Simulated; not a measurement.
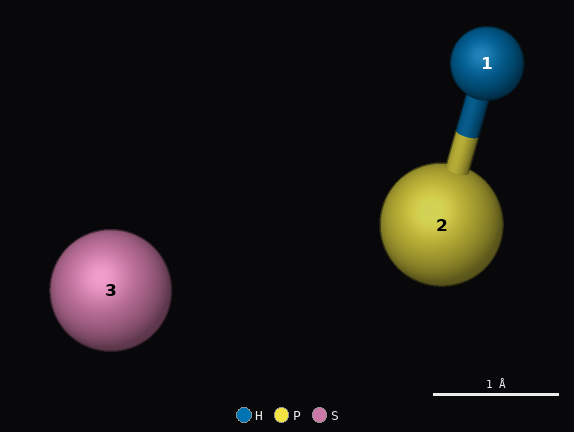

(Drawn from a calculation with the program.)

Orthographic view. Depth is shown by fading: the farther an atom, the more it takes the colour of the background. Geometry: a fixed input geometry, not necessarily a minimum.

List all interatomic distances (Å) as a matrix.

```tsv
atom	H1	P2	S3
H1	0.00		
P2	1.43	0.00	
S3	3.66	3.09	0.00
```
